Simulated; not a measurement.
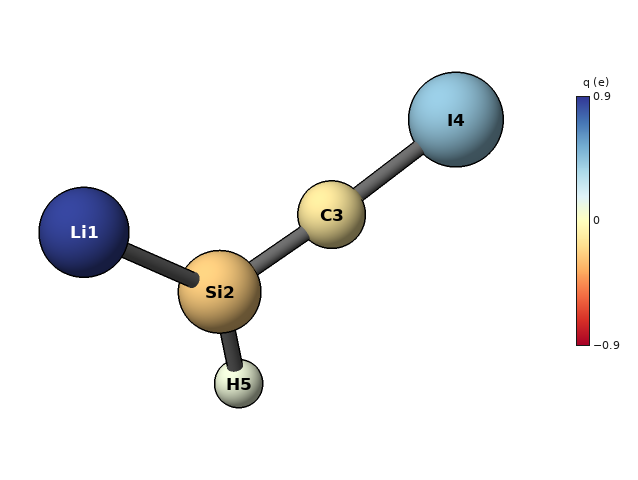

Atoms are coloured by their Mulliken charges. Charge +1, singlet. The computed structure is the end point of a PBE0-D4/def2-TZVP optimisation. No frequency run is at hand to confirm it as a minimum. Properties computed with RKS PBE0-D4/def2-TZVP, core potentials on I.

List the Mulliken charges.

| atom | value (e) |
| --- | --- |
| Li1 | 0.85 |
| Si2 | −0.24 |
| C3 | −0.12 |
| I4 | 0.42 |
| H5 | 0.09 |

Mulliken values depend strongly on the basis set and can even reverse the polarity of a bond.

The PBE0-D4/def2-TZVP run behind this (5 atoms in its input) took 29 s (wall time) on 2 threads of Arm Neoverse V1. The host was shared with other jobs. The program was a development build.
